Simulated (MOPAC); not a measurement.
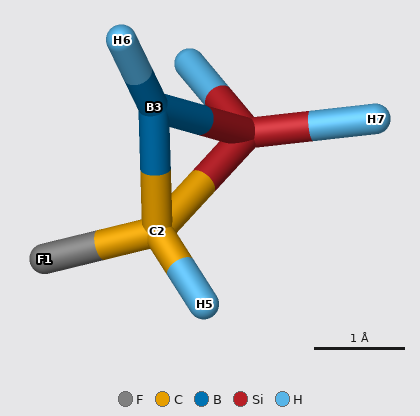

Figure 1. The input geometry (stick view, seen at a tilt; atoms are numbered from 1 in the order of the input).

**Geometry relaxation of CH4BFSi (part 1 of 4)**

- system: CH4BFSi, multiplicity 3, SMILES FC1B[SiH2]1
- method: PM7-, ROHF, COSMO solvent ethanol (MOPAC 23.2.5)

The geometry is that of the parent species in another charge or spin state. The geometry: force field.

**Input file (calc.mop)**
```
PM7- EF OPEN(2,2) TRIPLET CYCLES=200 EPS=24.9 GNORM=0.05 THREADS=1 AUX(PRECISION=6)
optimise+frequencies of CH4BFSi

F     0.000000  0    0.000000  0    0.000000  0   0   0   0
C     1.399831  1    0.000000  0    0.000000  0   1   0   0
B     1.543990  1  110.092770  1    0.000000  0   2   1   0
Si    1.761252  1  115.823620  1  -79.547410  1   2   1   3
H     1.122225  1  117.097630  1  134.680310  1   2   1   3
H     1.211420  1  151.684420  1  -64.917970  1   3   2   5
H     1.454948  1  120.971650  1  -20.470600  1   4   2   5
H     1.478063  1  121.065890  1  178.442340  1   4   7   2

PM7- FORCE THERMO TRIPLET CHARGE=0 EPS=24.9 OLDGEO OPEN(2,2) AUX(PRECISION=6) T=10M THREADS=1
vibrations at the optimised geometry
```

Run on 1 thread of Intel Xeon (Granite Rapids), 64 GiB of memory available, shared host.

Launch command:
```bash
mopac calc.mop
```

**Output**
```
MOPAC v23.2.5
PM7- CALCULATION RESULTS

 *  PM7        - The PM7 Hamiltonian to be used
 *  TRIPLET    - SPIN STATE DEFINED AS A TRIPLET
 *  OPEN(M,N)  - THERE ARE 2 ELECTRONS IN 2 LEVELS
 *  EPS=24.9   - USE COSMO IMPLICIT SOLVATION MODEL
 *  EF         - USE EF ROUTINE FOR MINIMUM SEARCH
 *  THREADS=1  - MULTI-THREADING NOT USED
 *  CYCLES=    - DO A MAXIMUM OF 200 STEPS
 *  GNORM      - EXIT WHEN GRADIENT NORM DROPS BELOW 0.050
 *  AUX        - OUTPUT AUXILIARY INFORMATION
PM7- EF OPEN(2,2) TRIPLET CYCLES=200 EPS=24.9 GNORM=0.05 THREADS=1 AUX(PRECISION=6)
 optimise+frequencies of CH4BFSi

  ATOM    CHEMICAL      BOND LENGTH      BOND ANGLE     TWIST ANGLE
 NUMBER    SYMBOL       (ANGSTROMS)      (DEGREES)       (DEGREES)
   (I)                     NA:I           NB:NA:I       NC:NB:NA:I       NA    NB    NC
     1       F          0.00000000       0.0000000       0.0000000        0     0     0
     2       C          1.39983100  *    0.0000000       0.0000000        1     0     0
     3       B          1.54399000  *  110.0927700  *    0.0000000        2     1     0
     4      Si          1.76125200  *  115.8236200  *  -79.5474100  *     2     1     3
     5       H          1.12222500  *  117.0976300  *  134.6803100  *     2     1     3
     6       H          1.21142000  *  151.6844200  *  -64.9179700  *     3     2     5
     7       H          1.45494800  *  120.9716500  *  -20.4706000  *     4     2     5
     8       H          1.47806300  *  121.0658900  *  178.4423400  *     4     7     2

          CARTESIAN COORDINATES

    NO.       ATOM           X           Y           Z

     1         F          0.0000      0.0000      0.0000
     2         C          1.3998      0.0000      0.0000
     3         B          1.9303      1.4500      0.0000
     4        Si          2.1670      0.2876     -1.5591
     5         H          1.9110     -0.7025      0.7104
     6         H          2.1167      2.5174      0.5417
     7         H          3.5830      0.0184     -1.7578
     8         H          1.3360      0.8426     -2.6481

           Empirical Formula: C H4 F B Si  =     8 atoms

      MOLECULAR POINT GROUP   :   C1

 TRIPLET STATE CALCULATION

      THERE ARE   10 DOUBLY FILLED LEVELS

      RHF CALCULATION, NO. OF DOUBLY OCCUPIED LEVELS = 10

                       NO. OF SINGLY OCCUPIED LEVELS =    2

          Geometry optimization using EF

          DIAGONAL MATRIX USED AS START HESSIAN
```

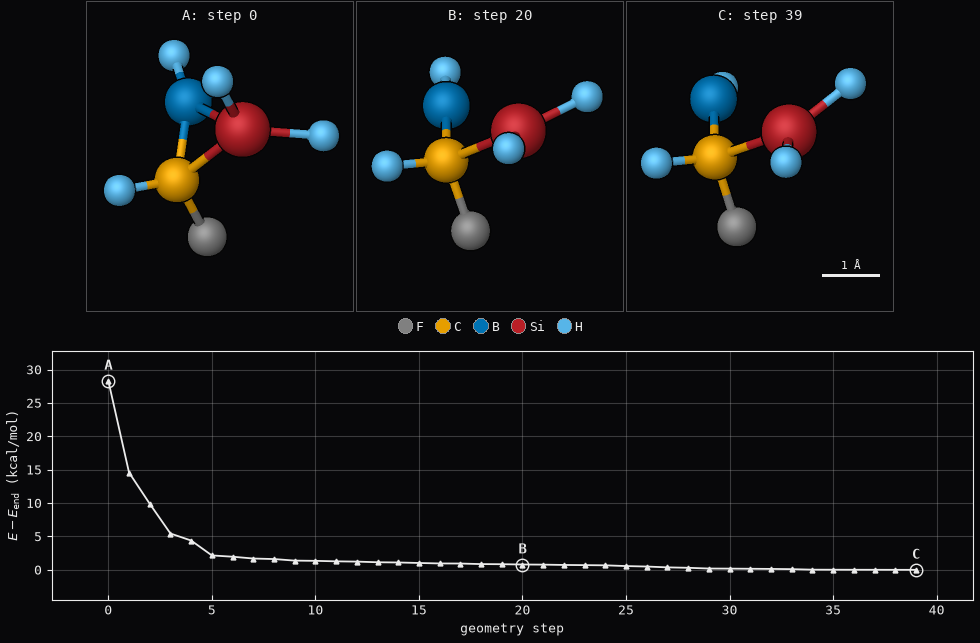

Figure 2. Frames of the relaxation (ball-and-stick view, seen at a tilt) above the curves, on which the letters mark them (steps are counted from 0).

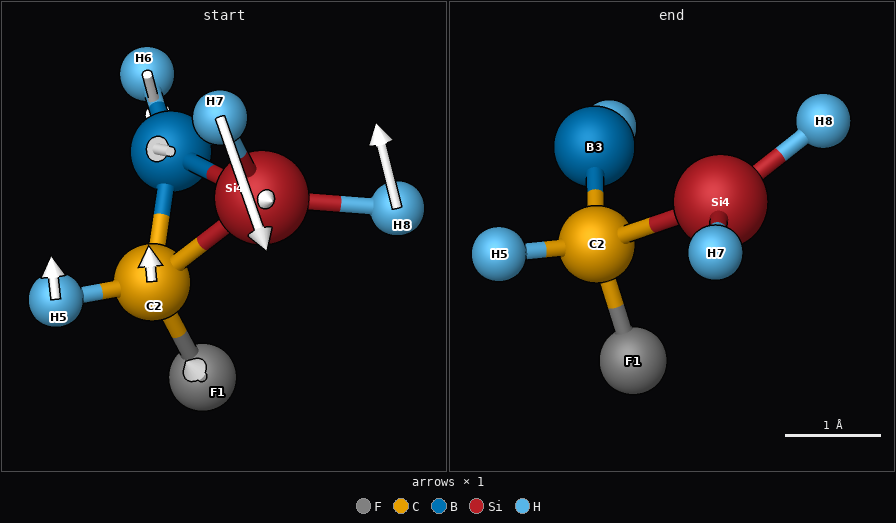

Figure 3. Before (left) and after (right) the relaxation, at one scale (ball-and-stick view, seen at a tilt). The white arrows give the displacements, at true length. The energy falls by 28.3 kcal/mol in 39 geometry steps. The largest move after the best rigid fit is that of H7, 1.58 Å. By element the largest moves are H 1.58 Å, B 0.54 Å, F 0.44 Å, C 0.40 Å, Si 0.25 Å. Distances before and after: B3–Si4 1.959 → 2.737 Å, C2–Si4 1.761 → 1.829 Å, B3–H6 1.211 → 1.152 Å, Si4–H8 1.478 → 1.439 Å. Bonds break: B3–Si4 (1.96 → 2.74 Å). Among the angles that change: B3–C2–Si4 72.4° → 109.0°, F1–C2–Si4 115.8° → 103.6°, F1–C2–H5 117.1° → 108.2°. (Atoms are counted from 1 in the order of the input.)

```
 CYCLE:     1 TIME:   0.016 TIME LEFT:  2.00D  GRAD.:   130.856 HEAT:  43.41127
 CYCLE:     2 TIME:   0.016 TIME LEFT:  2.00D  GRAD.:    49.272 HEAT:  29.66236
 CYCLE:     3 TIME:   0.016 TIME LEFT:  2.00D  GRAD.:    32.898 HEAT:  24.98226
 CYCLE:     4 TIME:   0.020 TIME LEFT:  2.00D  GRAD.:    29.992 HEAT:  20.52591
 CYCLE:     5 TIME:   0.020 TIME LEFT:  2.00D  GRAD.:    23.134 HEAT:  19.47352
 CYCLE:     6 TIME:   0.016 TIME LEFT:  2.00D  GRAD.:    12.349 HEAT:  17.24374
 CYCLE:     7 TIME:   0.016 TIME LEFT:  2.00D  GRAD.:     7.782 HEAT:  17.04911
 CYCLE:     8 TIME:   0.016 TIME LEFT:  2.00D  GRAD.:     7.004 HEAT:  16.77925
 CYCLE:     9 TIME:   0.012 TIME LEFT:  2.00D  GRAD.:     5.603 HEAT:  16.69962
 CYCLE:    10 TIME:   0.016 TIME LEFT:  2.00D  GRAD.:     4.480 HEAT:  16.46561
 CYCLE:    11 TIME:   0.016 TIME LEFT:  2.00D  GRAD.:     3.386 HEAT:  16.43116
 CYCLE:    12 TIME:   0.012 TIME LEFT:  2.00D  GRAD.:     3.284 HEAT:  16.35823
 CYCLE:    13 TIME:   0.016 TIME LEFT:  2.00D  GRAD.:     2.947 HEAT:  16.31622
 CYCLE:    14 TIME:   0.012 TIME LEFT:  2.00D  GRAD.:     4.082 HEAT:  16.21988
 CYCLE:    15 TIME:   0.012 TIME LEFT:  2.00D  GRAD.:     3.575 HEAT:  16.18689
 CYCLE:    16 TIME:   0.016 TIME LEFT:  2.00D  GRAD.:     3.670 HEAT:  16.11191
 CYCLE:    17 TIME:   0.016 TIME LEFT:  2.00D  GRAD.:     1.915 HEAT:  16.04023
 CYCLE:    18 TIME:   0.012 TIME LEFT:  2.00D  GRAD.:     1.610 HEAT:  16.02911
 CYCLE:    19 TIME:   0.016 TIME LEFT:  2.00D  GRAD.:     3.533 HEAT:  15.94511
 CYCLE:    20 TIME:   0.012 TIME LEFT:  2.00D  GRAD.:     2.931 HEAT:  15.92757
 CYCLE:    21 TIME:   0.016 TIME LEFT:  2.00D  GRAD.:     3.116 HEAT:  15.88349
 CYCLE:    22 TIME:   0.012 TIME LEFT:  2.00D  GRAD.:     2.323 HEAT:  15.86392
 CYCLE:    23 TIME:   0.012 TIME LEFT:  2.00D  GRAD.:     2.080 HEAT:  15.81559
 CYCLE:    24 TIME:   0.016 TIME LEFT:  2.00D  GRAD.:     2.616 HEAT:  15.78814
 CYCLE:    25 TIME:   0.012 TIME LEFT:  2.00D  GRAD.:     6.019 HEAT:  15.76062
 CYCLE:    26 TIME:   0.016 TIME LEFT:  2.00D  GRAD.:     3.863 HEAT:  15.64897
 CYCLE:    27 TIME:   0.012 TIME LEFT:  2.00D  GRAD.:     3.082 HEAT:  15.57862
 CYCLE:    28 TIME:   0.016 TIME LEFT:  2.00D  GRAD.:     3.675 HEAT:  15.45400
 CYCLE:    29 TIME:   0.016 TIME LEFT:  2.00D  GRAD.:     3.495 HEAT:  15.38990
 CYCLE:    30 TIME:   0.012 TIME LEFT:  2.00D  GRAD.:     2.391 HEAT:  15.27874
 CYCLE:    31 TIME:   0.016 TIME LEFT:  2.00D  GRAD.:     1.803 HEAT:  15.26658
 CYCLE:    32 TIME:   0.016 TIME LEFT:  2.00D  GRAD.:     2.950 HEAT:  15.24473
 CYCLE:    33 TIME:   0.012 TIME LEFT:  2.00D  GRAD.:     3.186 HEAT:  15.22138
 CYCLE:    34 TIME:   0.016 TIME LEFT:  2.00D  GRAD.:     4.964 HEAT:  15.18710
 CYCLE:    35 TIME:   0.016 TIME LEFT:  2.00D  GRAD.:     2.733 HEAT:  15.10889
 CYCLE:    36 TIME:   0.016 TIME LEFT:  2.00D  GRAD.:     1.785 HEAT:  15.10065
 CYCLE:    37 TIME:   0.027 TIME LEFT:  2.00D  GRAD.:     0.881 HEAT:  15.09521
 CYCLE:    38 TIME:   0.012 TIME LEFT:  2.00D  GRAD.:     0.552 HEAT:  15.09194
 CYCLE:    39 TIME:   0.016 TIME LEFT:  2.00D  GRAD.:     0.213 HEAT:  15.08606
 CYCLE:    40 TIME:   0.012 TIME LEFT:  2.00D  GRAD.:     0.044 HEAT:  15.08523

     GRADIENT =  0.04379 IS LESS THAN CUTOFF =  0.05000

 -------------------------------------------------------------------------------
 PM7- EF OPEN(2,2) TRIPLET CYCLES=200 EPS=24.9 GNORM=0.05 THREADS=1 AUX(PRECISION=6)
 optimise+frequencies of CH4BFSi

     GEOMETRY OPTIMISED USING EIGENVECTOR FOLLOWING (EF).
     SCF FIELD WAS ACHIEVED

                              PM7- CALCULATION

          FINAL HEAT OF FORMATION =         15.08520 KCAL/MOL =      63.11648 KJ/MOL
          VAN DER WAALS AREA      =        118.27 SQUARE ANGSTROMS

          DIELECTRIC ENERGY       =         -0.12236 EV
          COSMO AREA              =        118.27 SQUARE ANGSTROMS
          COSMO VOLUME            =        109.25 CUBIC ANGSTROMS

          GRADIENT NORM           =          0.04379          =       0.01548 PER ATOM
          NO. OF FILLED LEVELS    =         10
          AND NO. OF OPEN LEVELS  =          2
          MOLECULAR WEIGHT        =         73.9365         POINT GROUP:  C1

          MOLECULAR DIMENSIONS (Angstroms)

            Atom       Atom       Distance
            H     7    H     6     5.07769
            H     8    H     5     3.65803
            F     1    B     3     1.88639

          SCF CALCULATIONS        =         43

          WALL-CLOCK TIME         =      0.594 SECONDS
          COMPUTATION TIME        =      0.592 SECONDS

  ATOM    CHEMICAL      BOND LENGTH      BOND ANGLE     TWIST ANGLE
 NUMBER    SYMBOL       (ANGSTROMS)      (DEGREES)       (DEGREES)
   (I)                     NA:I           NB:NA:I       NC:NB:NA:I       NA    NB    NC
     1       F          0.00000000       0.0000000       0.0000000        0     0     0
     2       C          1.36814902  *    0.0000000       0.0000000        1     0     0
     3       B          1.52616541  *  111.4305194  *    0.0000000        2     1     0
     4      Si          1.82890173  *  103.6157642  * -117.0567347  *     2     1     3
     5       H          1.14034221  *  108.2126473  *  121.9132578  *     2     1     3
     6       H          1.15239317  *  146.8596259  * -119.1272936  *     3     2     5
     7       H          1.43771020  *  118.9195263  *   36.0562229  *     4     2     5
     8       H          1.43939019  *  120.7735346  * -178.5906045  *     4     7     2

                             CARTESIAN COORDINATES

   1    F        0.000000000     0.000000000     0.000000000
   2    C        1.368149023     0.000000000     0.000000000
   3    B        1.925768155     1.420648355     0.000000000
   4   Si        1.798689913    -0.808537228    -1.582966716
   5    H        1.724556827    -0.572624886     0.919486033
   6    H        1.692044593     2.548994543     0.014771406
   7    H        1.774893255    -2.244011598    -1.659502069
   8    H        2.125482582    -0.014746723    -2.738365913

           Empirical Formula: C H4 F B Si  =     8 atoms

      MOLECULAR POINT GROUP   :   C1

                  EIGENVALUES
 -40.73648 -24.56197 -17.32696 -17.07132 -16.40312 -15.35373 -13.97794 -13.32591
 -12.35461 -11.45165  -5.36832  -4.66616  -0.48447   1.84459   2.95353   3.10214
   3.48238   5.32006   5.37714   6.60453  20.27510  20.71447  20.89360  21.51509
  21.62482

              NET ATOMIC CHARGES AND DIPOLE CONTRIBUTIONS

  ATOM NO.   TYPE          CHARGE      No. of ELECS.   s-Pop       p-Pop       d-Pop
    1          F          -0.213221        7.2132     1.96738     5.24584
    2          C          -0.285790        4.2858     1.10514     3.18065
    3          B           0.119281        2.8807     0.80838     2.07234
    4         Si           0.050341        3.9497     0.89094     2.94101     0.11770
    5          H           0.208308        0.7917     0.79169
    6          H           0.024561        0.9754     0.97544
    7          H           0.051205        0.9488     0.94880
    8          H           0.045316        0.9547     0.95468
 DIPOLE           X         Y         Z       TOTAL
 POINT-CHG.     2.484    -0.209    -0.465     2.536
 HYBRID        -0.622    -0.228     0.675     0.946
 SUM            1.863    -0.437     0.210     1.925

          ATOMIC ORBITAL ELECTRON POPULATIONS

     Atom    s        px        py        pz      x^2-y^2     xz        z^2       yz        xy
    1  F   1.96738   1.26367   1.99225   1.98992
    2  C   1.10514   0.80009   1.22002   1.16054
    3  B   0.80838   1.00136   0.97644   0.09453
    4 Si   0.89094   0.99887   1.02948   0.91267   0.02531   0.01373   0.03529   0.03774   0.00564
    5  H   0.79169
    6  H   0.97544
    7  H   0.94880
    8  H   0.95468

                              PM7- CALCULATION RESULTS

 *  PM7        - The PM7 Hamiltonian to be used
 *  TRIPLET    - SPIN STATE DEFINED AS A TRIPLET
 *
 *
 *
 *                 CHARGE ON SYSTEM = 0
 *
 *
 *
 *  OPEN(M,N)  - THERE ARE 2 ELECTRONS IN 2 LEVELS
 *  EPS=24.9   - USE COSMO IMPLICIT SOLVATION MODEL
 *  OLDGEO     - PREVIOUS GEOMETRY TO BE USED
 *  FORCE      - FORCE CALCULATION SPECIFIED
 *  THREADS=1  - MULTI-THREADING NOT USED
 *  AUX        - OUTPUT AUXILIARY INFORMATION
 *  THERMO     - THERMODYNAMIC QUANTITIES TO BE CALCULATED
PM7- FORCE THERMO TRIPLET CHARGE=0 EPS=24.9 OLDGEO OPEN(2,2) AUX(PRECISION=6) T=10M THREADS=1
 vibrations at the optimised geometry

  ATOM    CHEMICAL      BOND LENGTH      BOND ANGLE     TWIST ANGLE
 NUMBER    SYMBOL       (ANGSTROMS)      (DEGREES)       (DEGREES)
   (I)                     NA:I           NB:NA:I       NC:NB:NA:I       NA    NB    NC
     1       F          0.00000000       0.0000000       0.0000000        0     0     0
     2       C          1.36814902  *    0.0000000       0.0000000        1     0     0
     3       B          1.52616541  *  111.4305194  *    0.0000000        2     1     0
     4      Si          1.82890173  *  103.6157642  * -117.0567347  *     2     1     3
     5       H          1.14034221  *  108.2126473  *  121.9132578  *     2     1     3
     6       H          1.15239317  *  146.8596259  * -119.1272936  *     3     2     5
     7       H          1.43771020  *  118.9195263  *   36.0562229  *     4     2     5
     8       H          1.43939019  *  120.7735346  * -178.5906045  *     4     7     2

          CARTESIAN COORDINATES

    NO.       ATOM           X           Y           Z

     1         F          0.0000      0.0000      0.0000
     2         C          1.3681      0.0000      0.0000
     3         B          1.9258      1.4206      0.0000
     4        Si          1.7987     -0.8085     -1.5830
     5         H          1.7246     -0.5726      0.9195
     6         H          1.6920      2.5490      0.0148
     7         H          1.7749     -2.2440     -1.6595
     8         H          2.1255     -0.0147     -2.7384

           Empirical Formula: C H4 F B Si  =     8 atoms

      MOLECULAR POINT GROUP   :   C1

 TRIPLET STATE CALCULATION

      THERE ARE   10 DOUBLY FILLED LEVELS

      RHF CALCULATION, NO. OF DOUBLY OCCUPIED LEVELS = 10

                       NO. OF SINGLY OCCUPIED LEVELS =    2

          HEAT OF FORMATION =      15.085226 KCALS/MOLE

          CARTESIAN COORDINATE DERIVATIVES

   NUMBER  ATOM         X            Y            Z

     1       F      0.006095     0.226829    -0.579104
     2       C     -0.020267    -0.255777     0.953845
     3       B      0.009971     0.035018    -0.350702
     4      Si      0.007888    -0.006391    -0.010024
     5       H     -0.003880     0.003253    -0.019243
     6       H      0.003449    -0.012609    -0.003169
     7       H     -0.003079    -0.006875     0.014583
     8       H     -0.000230     0.016446    -0.006227

 DIPOLE           X         Y         Z       TOTAL
 POINT-CHG.     2.484    -0.209    -0.465     2.536
 HYBRID        -0.622    -0.228     0.675     0.946
 SUM            1.863    -0.437     0.210     1.925

          GRADIENT NORM =   1.21991
```
